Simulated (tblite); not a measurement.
## Geometry relaxation of C₄H₆BF (part 1 of 2)

- system: C₄H₆BF
- method: GFN2-xTB geometry optimisation, gas phase (tblite 0.8.0)

It belongs to a series of runs on one base structure; here: constitutional isomer.

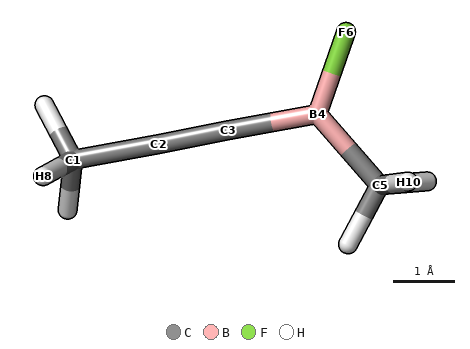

**Figure 1.** The input geometry (stick view, seen at a tilt; atoms are numbered from 1 in the order of the input).

The input:
```
{"job": {"kind": "relax", "xc": "GFN2-xTB", "basis": "xTB"}, "charge": 0, "multiplicity": 1}
C      2.493600     1.092900    -0.465200
C      1.199900     0.585900     0.012400
C      0.159200     0.153900     0.426000
B     -1.194400    -0.375200     0.922900
C     -2.205200    -1.098100    -0.057100
F     -1.545500    -0.241100     2.323800
H      3.172900     1.251700     0.389400
H      2.328100     2.066900    -0.979900
H      2.937000     0.363500    -1.169900
H     -3.167700    -0.540600    -0.072200
H     -1.785600    -1.122000    -1.092900
H     -2.390900    -2.138300     0.280800
```

The first line tells a small driver script what to run in tblite; the rest is the geometry in Å.

Launched with:
```bash
OMP_NUM_THREADS=1 python <driver script> task.json out
```

Output:
```
step      E/eV     max force
  0    -477.87254    2.935
  1    -478.00452    3.815
  2    -478.08041    2.875
  3    -478.14535    0.611
  4    -478.15933    0.367
  5    -478.16932    0.150
  6    -478.17071    0.110
  7    -478.17423    0.115
  8    -478.17484    0.090
  9    -478.17529    0.073
 10    -478.17560    0.070
 11    -478.17606    0.062
 12    -478.17638    0.050
 13    -478.17656    0.034
 14    -478.17667    0.030
 15    -478.17680    0.037
 16    -478.17695    0.032
 17    -478.17707    0.027
 18    -478.17716    0.028
 19    -478.17723    0.026
 20    -478.17731    0.022
 21    -478.17737    0.017
 22    -478.17739    0.012
 23    -478.17741    0.013
 24    -478.17742    0.015
 25    -478.17744    0.015
 26    -478.17747    0.019
 27    -478.17751    0.015
 28    -478.17755    0.018
 29    -478.17759    0.021
 30    -478.17764    0.025
 31    -478.17772    0.027
 32    -478.17784    0.027
 33    -478.17794    0.027
 34    -478.17799    0.016
 35    -478.17801    0.016
 36    -478.17803    0.014
 37    -478.17805    0.011
 38    -478.17806    0.011
 39    -478.17807    0.008
```

Trajectory as extended XYZ (Å, eV, eV/Å), 40 frames, from step=0 to step=39:
```
12
Properties=species:S:1:pos:R:3:forces:R:3 step=0 energy=-477.87254
C     2.4936    1.0929   -0.4652   -0.5160   0.0220  -0.0170
C     1.1999    0.5859    0.0124    1.4980   0.5490  -0.4520
C     0.1592    0.1539    0.4260   -1.4680  -0.4530   0.7880
B    -1.1944   -0.3752    0.9229    0.0340   0.3160   1.9930
C    -2.2052   -1.0981   -0.0571    0.0550   0.0920  -0.2740
F    -1.5455   -0.2411    2.3238    0.7550  -0.2250  -2.8270
H     3.1729    1.2517    0.3894   -0.2880  -0.0960  -0.3800
H     2.3281    2.0669   -0.9799    0.1520  -0.6900   0.2910
H     2.9370    0.3635   -1.1699   -0.2070   0.4440   0.3490
H    -3.1677   -0.5406   -0.0722    0.5610  -0.5820  -0.0320
H    -1.7856   -1.1220   -1.0929   -0.5140  -0.0690   0.8410
H    -2.3909   -2.1383    0.2808   -0.0630   0.6900  -0.2800
12
Properties=species:S:1:pos:R:3:forces:R:3 step=1 energy=-478.00452
C     2.4862    1.0932   -0.4654    0.1820   0.0820  -0.0780
C     1.2213    0.5938    0.0060   -3.2760  -1.3690   1.3950
C     0.1382    0.1474    0.4373    2.8770   1.3180  -0.8780
B    -1.1939   -0.3707    0.9514   -0.1720  -0.0280   0.7230
C    -2.2044   -1.0968   -0.0611    0.2010   0.1850   0.2670
F    -1.5347   -0.2444    2.2834    0.4540  -0.1170  -1.6340
H     3.1688    1.2503    0.3840   -0.1890  -0.0560  -0.2760
H     2.3302    2.0570   -0.9758    0.0900  -0.3480   0.1110
H     2.9341    0.3698   -1.1649   -0.1160   0.3030   0.1910
H    -3.1597   -0.5489   -0.0727    0.3010  -0.3820  -0.0450
H    -1.7930   -1.1230   -1.0809   -0.2840  -0.0420   0.4270
H    -2.3918   -2.1285    0.2768   -0.0690   0.4530  -0.2050
12
Properties=species:S:1:pos:R:3:forces:R:3 step=2 energy=-478.08041
C     2.4811    1.0945   -0.4666   -0.2950  -0.3330   0.3080
C     1.2022    0.5847    0.0167    0.2680   0.1030  -0.0250
C     0.1528    0.1572    0.4376   -0.4500  -0.0640   0.4880
B    -1.1956   -0.3666    0.9885    0.7630  -0.2980  -2.7560
C    -2.2011   -1.0932   -0.0616    0.3990   0.2870   0.8450
F    -1.5184   -0.2490    2.2234   -0.3480   0.1910   1.5700
H     3.1624    1.2483    0.3752   -0.1030  -0.0370  -0.0720
H     2.3335    2.0430   -0.9703   -0.0570   0.1050  -0.1070
H     2.9297    0.3798   -1.1576   -0.0460   0.0460  -0.0010
H    -3.1481   -0.5618   -0.0737   -0.1010  -0.0650  -0.0340
H    -1.8037   -1.1245   -1.0638    0.0480  -0.0030  -0.1620
H    -2.3936   -2.1132    0.2703   -0.0790   0.0660  -0.0530
12
Properties=species:S:1:pos:R:3:forces:R:3 step=3 energy=-478.14535
C     2.4804    1.0916   -0.4639   -0.2890  -0.1350   0.1460
C     1.2011    0.5845    0.0172    0.3690   0.1310  -0.0580
C     0.1525    0.1575    0.4394   -0.3670  -0.0490   0.3630
B    -1.1891   -0.3703    0.9571    0.1590  -0.0210  -0.1880
C    -2.1981   -1.0912   -0.0536    0.2380   0.1570   0.2080
F    -1.5245   -0.2464    2.2485    0.2120  -0.0130  -0.5730
H     3.1627    1.2484    0.3762   -0.1080  -0.0450  -0.0710
H     2.3324    2.0467   -0.9724   -0.0280  -0.1100   0.0120
H     2.9302    0.3783   -1.1591   -0.0810   0.0830   0.0540
H    -3.1512   -0.5599   -0.0738    0.0570  -0.1410   0.0100
H    -1.8012   -1.1242   -1.0686   -0.1020  -0.0140   0.1380
H    -2.3940   -2.1155    0.2711   -0.0590   0.1570  -0.0410
12
Properties=species:S:1:pos:R:3:forces:R:3 step=4 energy=-478.15933
C     2.4759    1.0893   -0.4615   -0.1390  -0.0430   0.0580
C     1.2021    0.5845    0.0185   -0.0820  -0.0470   0.1130
C     0.1505    0.1586    0.4444    0.0910   0.1140   0.1350
B    -1.1858   -0.3709    0.9524    0.1260  -0.0170  -0.1810
C    -2.1937   -1.0882   -0.0490    0.1180   0.0740   0.0350
F    -1.5208   -0.2466    2.2382    0.1490   0.0060  -0.3350
H     3.1605    1.2475    0.3743   -0.0760  -0.0380  -0.0130
H     2.3322    2.0442   -0.9720   -0.0510  -0.0960   0.0160
H     2.9286    0.3805   -1.1577   -0.0790   0.0360   0.0310
H    -3.1496   -0.5632   -0.0738    0.0480  -0.0900   0.0380
H    -1.8034   -1.1246   -1.0656   -0.0670  -0.0070   0.0980
H    -2.3951   -2.1119    0.2698   -0.0370   0.1070   0.0070
12
Properties=species:S:1:pos:R:3:forces:R:3 step=5 energy=-478.16932
C     2.4680    1.0862   -0.4580    0.0300   0.0200  -0.0050
C     1.2004    0.5830    0.0229    0.0350   0.0120   0.0430
C     0.1512    0.1629    0.4526    0.0730   0.0650   0.0540
B    -1.1785   -0.3718    0.9422    0.0520  -0.0030  -0.1150
C    -2.1869   -1.0834   -0.0439   -0.0560  -0.0510  -0.1300
F    -1.5137   -0.2466    2.2205    0.0560   0.0290   0.0080
H     3.1561    1.2457    0.3718   -0.0350  -0.0260   0.0670
H     2.3308    2.0387   -0.9709   -0.0980  -0.0240   0.0000
H     2.9249    0.3839   -1.1552   -0.0770  -0.0460  -0.0060
H    -3.1463   -0.5691   -0.0729    0.0050   0.0150   0.0740
H    -1.8077   -1.1251   -1.0595    0.0140  -0.0050  -0.0680
H    -2.3971   -2.1049    0.2685    0.0010   0.0140   0.0790
12
Properties=species:S:1:pos:R:3:forces:R:3 step=6 energy=-478.17071
C     2.4676    1.0861   -0.4577    0.0440   0.0170  -0.0030
C     1.2011    0.5832    0.0239    0.0240   0.0090   0.0420
C     0.1520    0.1642    0.4544    0.0800   0.0590   0.0290
B    -1.1771   -0.3720    0.9395    0.0150  -0.0040  -0.0610
C    -2.1869   -1.0837   -0.0452   -0.0380  -0.0400  -0.0950
F    -1.5121   -0.2462    2.2187    0.0520   0.0220  -0.0080
H     3.1551    1.2451    0.3725   -0.0250  -0.0200   0.0620
H     2.3292    2.0378   -0.9708   -0.0930  -0.0110  -0.0030
H     2.9233    0.3835   -1.1551   -0.0700  -0.0480  -0.0080
H    -3.1459   -0.5694   -0.0717   -0.0060   0.0260   0.0650
H    -1.8079   -1.1252   -1.0599    0.0130  -0.0120  -0.0940
H    -2.3973   -2.1040    0.2696    0.0040   0.0000   0.0740
12
Properties=species:S:1:pos:R:3:forces:R:3 step=7 energy=-478.17423
C     2.4678    1.0862   -0.4564    0.0500   0.0090   0.0040
C     1.2050    0.5845    0.0278    0.0090   0.0090   0.0260
C     0.1565    0.1696    0.4608    0.0130   0.0020  -0.0290
B    -1.1729   -0.3726    0.9302   -0.0440   0.0110   0.0700
C    -2.1877   -1.0853   -0.0513    0.0400   0.0140   0.0170
F    -1.5053   -0.2443    2.2120    0.0210  -0.0060  -0.0520
H     3.1515    1.2428    0.3768    0.0200   0.0050   0.0270
H     2.3211    2.0352   -0.9707   -0.0500   0.0180  -0.0020
H     2.9164    0.3807   -1.1550   -0.0310  -0.0380  -0.0050
H    -3.1453   -0.5693   -0.0661   -0.0120   0.0370   0.0190
H    -1.8081   -1.1262   -1.0653   -0.0300  -0.0380  -0.1040
H    -2.3978   -2.1017    0.2752    0.0150  -0.0220   0.0300
12
Properties=species:S:1:pos:R:3:forces:R:3 step=8 energy=-478.17484
C     2.4688    1.0865   -0.4562    0.0240   0.0030   0.0090
C     1.2063    0.5850    0.0291    0.0040   0.0060   0.0240
C     0.1576    0.1709    0.4619   -0.0070  -0.0110  -0.0360
B    -1.1725   -0.3726    0.9288   -0.0230   0.0160   0.0480
C    -2.1875   -1.0857   -0.0530    0.0390   0.0180   0.0220
F    -1.5036   -0.2439    2.2103    0.0020  -0.0100  -0.0300
H     3.1510    1.2423    0.3785    0.0310   0.0120   0.0080
H     2.3183    2.0349   -0.9708   -0.0290   0.0140   0.0030
H     2.9143    0.3792   -1.1551   -0.0180  -0.0260   0.0000
H    -3.1454   -0.5686   -0.0643    0.0080   0.0230   0.0050
H    -1.8085   -1.1270   -1.0683   -0.0510  -0.0400  -0.0620
H    -2.3976   -2.1016    0.2772    0.0200  -0.0060   0.0090
12
Properties=species:S:1:pos:R:3:forces:R:3 step=9 energy=-478.17529
C     2.4699    1.0868   -0.4559   -0.0060  -0.0020   0.0130
C     1.2074    0.5856    0.0304    0.0050   0.0060   0.0210
C     0.1582    0.1715    0.4619   -0.0180  -0.0160  -0.0330
B    -1.1725   -0.3722    0.9285    0.0080   0.0150  -0.0020
C    -2.1868   -1.0858   -0.0540    0.0200   0.0110   0.0070
F    -1.5024   -0.2437    2.2090   -0.0150  -0.0090   0.0070
H     3.1514    1.2422    0.3798    0.0340   0.0150  -0.0130
H     2.3157    2.0350   -0.9707   -0.0090   0.0010   0.0100
H     2.9124    0.3776   -1.1552   -0.0090  -0.0090   0.0080
H    -3.1451   -0.5676   -0.0630    0.0300   0.0070  -0.0020
H    -1.8099   -1.1284   -1.0716   -0.0640  -0.0350  -0.0090
H    -2.3970   -2.1016    0.2788    0.0240   0.0150  -0.0060
12
Properties=species:S:1:pos:R:3:forces:R:3 step=10 energy=-478.17560
C     2.4706    1.0869   -0.4554   -0.0180  -0.0030   0.0130
C     1.2080    0.5860    0.0317    0.0080   0.0050   0.0180
C     0.1583    0.1715    0.4611   -0.0170  -0.0130  -0.0260
B    -1.1723   -0.3717    0.9283    0.0210   0.0090  -0.0330
C    -2.1860   -1.0855   -0.0544    0.0010   0.0020  -0.0070
F    -1.5020   -0.2438    2.2084   -0.0220  -0.0060   0.0250
H     3.1523    1.2425    0.3803    0.0300   0.0150  -0.0260
H     2.3140    2.0351   -0.9705    0.0040  -0.0090   0.0150
H     2.9111    0.3765   -1.1551   -0.0050   0.0040   0.0150
H    -3.1444   -0.5668   -0.0622    0.0360  -0.0010  -0.0030
H    -1.8121   -1.1300   -1.0738   -0.0620  -0.0280   0.0180
H    -2.3962   -2.1013    0.2796    0.0230   0.0240  -0.0090
12
Properties=species:S:1:pos:R:3:forces:R:3 step=11 energy=-478.17606
C     2.4712    1.0871   -0.4544   -0.0230  -0.0030   0.0110
C     1.2091    0.5867    0.0341    0.0120   0.0040   0.0140
C     0.1581    0.1713    0.4593   -0.0100  -0.0040  -0.0110
B    -1.1719   -0.3707    0.9277    0.0250  -0.0040  -0.0570
C    -2.1846   -1.0851   -0.0550   -0.0250  -0.0110  -0.0210
F    -1.5019   -0.2442    2.2075   -0.0230  -0.0030   0.0320
H     3.1545    1.2432    0.3805    0.0220   0.0140  -0.0400
H     2.3114    2.0350   -0.9698    0.0190  -0.0190   0.0170
H     2.9090    0.3749   -1.1546    0.0000   0.0200   0.0210
H    -3.1426   -0.5656   -0.0611    0.0270  -0.0040   0.0000
H    -1.8169   -1.1331   -1.0769   -0.0420  -0.0140   0.0390
H    -2.3943   -2.1004    0.2807    0.0170   0.0230  -0.0040
12
Properties=species:S:1:pos:R:3:forces:R:3 step=12 energy=-478.17638
C     2.4713    1.0872   -0.4534   -0.0130   0.0000   0.0070
C     1.2100    0.5872    0.0363    0.0110   0.0020   0.0120
C     0.1578    0.1712    0.4577   -0.0010   0.0040   0.0010
B    -1.1713   -0.3700    0.9267    0.0120  -0.0130  -0.0470
C    -2.1837   -1.0847   -0.0555   -0.0330  -0.0150  -0.0200
F    -1.5020   -0.2446    2.2069   -0.0160  -0.0020   0.0130
H     3.1565    1.2441    0.3798    0.0180   0.0120  -0.0390
H     2.3099    2.0346   -0.9689    0.0240  -0.0160   0.0130
H     2.9074    0.3741   -1.1537    0.0040   0.0220   0.0180
H    -3.1408   -0.5648   -0.0603    0.0040   0.0020   0.0050
H    -1.8213   -1.1357   -1.0786   -0.0160  -0.0030   0.0290
H    -2.3926   -2.0993    0.2814    0.0070   0.0080   0.0070
12
Properties=species:S:1:pos:R:3:forces:R:3 step=13 energy=-478.17656
C     2.4711    1.0871   -0.4527    0.0010   0.0030   0.0040
C     1.2106    0.5875    0.0378    0.0070   0.0010   0.0120
C     0.1577    0.1711    0.4567    0.0030   0.0060   0.0070
B    -1.1709   -0.3699    0.9255   -0.0040  -0.0160  -0.0210
C    -2.1836   -1.0847   -0.0558   -0.0270  -0.0120  -0.0080
F    -1.5024   -0.2449    2.2064   -0.0070  -0.0030  -0.0120
H     3.1581    1.2449    0.3785    0.0190   0.0110  -0.0260
H     2.3095    2.0341   -0.9682    0.0200  -0.0050   0.0050
H     2.9066    0.3741   -1.1529    0.0070   0.0150   0.0090
H    -3.1397   -0.5643   -0.0598   -0.0180   0.0070   0.0080
H    -1.8242   -1.1373   -1.0791    0.0020   0.0020   0.0060
H    -2.3916   -2.0985    0.2818   -0.0020  -0.0090   0.0160
12
Properties=species:S:1:pos:R:3:forces:R:3 step=14 energy=-478.17667
C     2.4710    1.0872   -0.4523    0.0110   0.0040   0.0020
C     1.2110    0.5877    0.0388    0.0040   0.0000   0.0120
C     0.1576    0.1712    0.4563    0.0030   0.0050   0.0070
B    -1.1707   -0.3701    0.9245   -0.0120  -0.0130   0.0000
C    -2.1841   -1.0848   -0.0561   -0.0170  -0.0070   0.0030
F    -1.5027   -0.2452    2.2059   -0.0010  -0.0050  -0.0270
H     3.1592    1.2455    0.3774    0.0210   0.0100  -0.0120
H     2.3098    2.0337   -0.9677    0.0130   0.0060  -0.0020
H     2.9064    0.3744   -1.1523    0.0080   0.0050   0.0000
H    -3.1396   -0.5639   -0.0595   -0.0280   0.0080   0.0090
H    -1.8257   -1.1380   -1.0792    0.0080   0.0020  -0.0090
H    -2.3911   -2.0983    0.2823   -0.0090  -0.0170   0.0180
12
Properties=species:S:1:pos:R:3:forces:R:3 step=15 energy=-478.17680
C     2.4710    1.0873   -0.4517    0.0190   0.0060   0.0000
C     1.2117    0.5879    0.0403    0.0000   0.0000   0.0110
C     0.1576    0.1714    0.4561    0.0040   0.0010   0.0050
B    -1.1708   -0.3707    0.9231   -0.0170  -0.0060   0.0160
C    -2.1851   -1.0853   -0.0565   -0.0050  -0.0010   0.0120
F    -1.5031   -0.2455    2.2048    0.0020  -0.0060  -0.0360
H     3.1611    1.2464    0.3758    0.0230   0.0090   0.0060
H     2.3103    2.0335   -0.9672    0.0050   0.0180  -0.0090
H     2.9063    0.3749   -1.1517    0.0090  -0.0060  -0.0100
H    -3.1399   -0.5633   -0.0588   -0.0310   0.0020   0.0080
H    -1.8272   -1.1389   -1.0794    0.0080   0.0010  -0.0190
H    -2.3907   -2.0984    0.2834   -0.0170  -0.0190   0.0160
12
Properties=species:S:1:pos:R:3:forces:R:3 step=16 energy=-478.17695
C     2.4715    1.0876   -0.4510    0.0220   0.0070  -0.0010
C     1.2126    0.5882    0.0422    0.0000   0.0020   0.0080
C     0.1576    0.1717    0.4559    0.0050  -0.0020   0.0020
B    -1.1710   -0.3714    0.9216   -0.0130   0.0030   0.0200
C    -2.1865   -1.0858   -0.0570    0.0060   0.0040   0.0160
F    -1.5037   -0.2461    2.2031    0.0010  -0.0070  -0.0310
H     3.1639    1.2477    0.3741    0.0210   0.0060   0.0200
H     2.3110    2.0335   -0.9668   -0.0020   0.0220  -0.0140
H     2.9062    0.3752   -1.1510    0.0080  -0.0130  -0.0160
H    -3.1409   -0.5625   -0.0578   -0.0250  -0.0100   0.0050
H    -1.8290   -1.1400   -1.0801    0.0010  -0.0010  -0.0160
H    -2.3906   -2.0988    0.2850   -0.0240  -0.0110   0.0070
12
Properties=species:S:1:pos:R:3:forces:R:3 step=17 energy=-478.17707
C     2.4724    1.0881   -0.4504    0.0190   0.0070  -0.0020
C     1.2136    0.5886    0.0442    0.0040   0.0050   0.0040
C     0.1578    0.1719    0.4557    0.0080  -0.0040  -0.0030
B    -1.1713   -0.3720    0.9203   -0.0040   0.0090   0.0100
C    -2.1878   -1.0864   -0.0574    0.0080   0.0040   0.0120
F    -1.5042   -0.2466    2.2013   -0.0020  -0.0050  -0.0130
H     3.1667    1.2490    0.3729    0.0130   0.0030   0.0220
H     2.3115    2.0338   -0.9666   -0.0040   0.0170  -0.0120
H     2.9063    0.3753   -1.1507    0.0050  -0.0110  -0.0140
H    -3.1421   -0.5620   -0.0567   -0.0120  -0.0220   0.0010
H    -1.8308   -1.1410   -1.0810   -0.0090  -0.0030  -0.0040
H    -2.3908   -2.0993    0.2866   -0.0270   0.0010  -0.0030
12
Properties=species:S:1:pos:R:3:forces:R:3 step=18 energy=-478.17716
C     2.4733    1.0885   -0.4501    0.0120   0.0060  -0.0010
C     1.2144    0.5890    0.0456    0.0100   0.0070  -0.0010
C     0.1580    0.1719    0.4555    0.0110  -0.0040  -0.0050
B    -1.1715   -0.3723    0.9194    0.0060   0.0110  -0.0040
C    -2.1886   -1.0867   -0.0575    0.0040   0.0020   0.0050
F    -1.5046   -0.2471    2.1999   -0.0050  -0.0030   0.0050
H     3.1689    1.2500    0.3725    0.0040   0.0010   0.0150
H     2.3117    2.0344   -0.9667   -0.0020   0.0060  -0.0060
H     2.9064    0.3751   -1.1508    0.0020  -0.0030  -0.0070
H    -3.1432   -0.5621   -0.0559   -0.0020  -0.0280  -0.0010
H    -1.8322   -1.1418   -1.0817   -0.0160  -0.0040   0.0080
H    -2.3915   -2.0996    0.2877   -0.0250   0.0100  -0.0090
12
Properties=species:S:1:pos:R:3:forces:R:3 step=19 energy=-478.17723
C     2.4744    1.0891   -0.4498    0.0040   0.0040   0.0000
C     1.2153    0.5895    0.0467    0.0140   0.0080  -0.0050
C     0.1585    0.1719    0.4553    0.0120  -0.0030  -0.0060
B    -1.1716   -0.3722    0.9187    0.0130   0.0100  -0.0130
C    -2.1892   -1.0870   -0.0574   -0.0020  -0.0020  -0.0020
F    -1.5050   -0.2476    2.1989   -0.0060   0.0010   0.0180
H     3.1708    1.2507    0.3725   -0.0050  -0.0020   0.0040
H     2.3119    2.0350   -0.9669    0.0020  -0.0060   0.0010
H     2.9065    0.3749   -1.1510    0.0000   0.0070   0.0020
H    -3.1441   -0.5627   -0.0553    0.0040  -0.0260  -0.0020
H    -1.8336   -1.1425   -1.0821   -0.0180  -0.0040   0.0140
H    -2.3927   -2.0997    0.2884   -0.0190   0.0130  -0.0110
12
Properties=species:S:1:pos:R:3:forces:R:3 step=20 energy=-478.17731
C     2.4755    1.0896   -0.4495   -0.0020   0.0020   0.0010
C     1.2163    0.5901    0.0477    0.0140   0.0070  -0.0070
C     0.1592    0.1718    0.4549    0.0110  -0.0020  -0.0060
B    -1.1715   -0.3720    0.9180    0.0150   0.0050  -0.0150
C    -2.1897   -1.0872   -0.0572   -0.0070  -0.0040  -0.0060
F    -1.5055   -0.2480    2.1980   -0.0020   0.0040   0.0210
H     3.1726    1.2515    0.3726   -0.0110  -0.0030  -0.0060
H     2.3122    2.0354   -0.9670    0.0060  -0.0130   0.0070
H     2.9067    0.3749   -1.1511   -0.0010   0.0140   0.0090
H    -3.1451   -0.5639   -0.0547    0.0030  -0.0160  -0.0020
H    -1.8353   -1.1433   -1.0822   -0.0150  -0.0050   0.0120
H    -2.3943   -2.0996    0.2888   -0.0110   0.0090  -0.0080
```

Cost: the GFN2-xTB geometry optimisation behind this (12 atoms in its input) took 0.23 s of wall time on one thread of Arm Neoverse N1, with a peak memory of 0.18 GiB. The host was shared with other jobs, which can slow a run.
